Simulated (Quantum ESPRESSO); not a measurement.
# Band gap under strain: 1T-TiO₂ monolayer

Runs of 1T-TiO₂ monolayer, by vdW-DF-cx in Quantum ESPRESSO; each point is a run of its own.

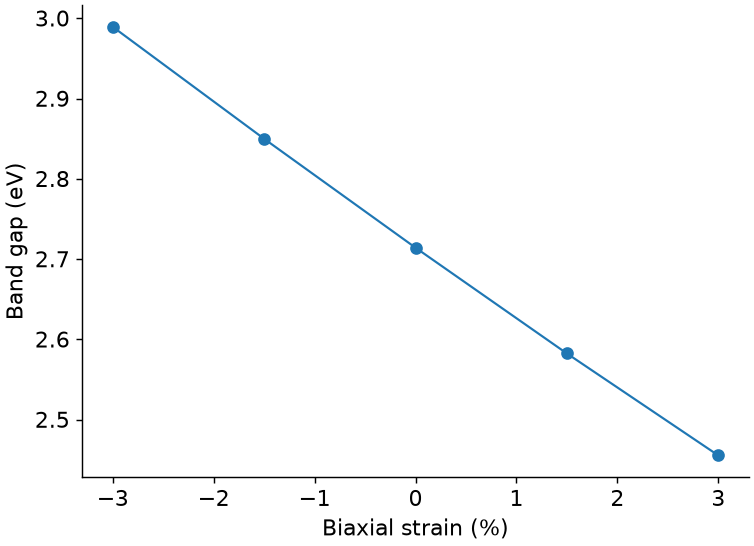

The gap is 2.71 eV in the starting cell, from which the strain counts, 2.99 eV at −3 % and 2.46 eV at +3 %. The gaps are taken between the mesh's k-points, so a finer mesh can make them a little smaller.

Unless a measurement is named, the values are calculated.

Cost of the run (Quantum ESPRESSO, whole script of 5 runs, vdW-DF-cx, TiO2, k-mesh 18×18×1, cutoff 40 Ry): 6.1 min of wall time on 2 MPI ranks of Arm Neoverse V2, shared host.

[This study's Quantum ESPRESSO runs used version 7.5.]
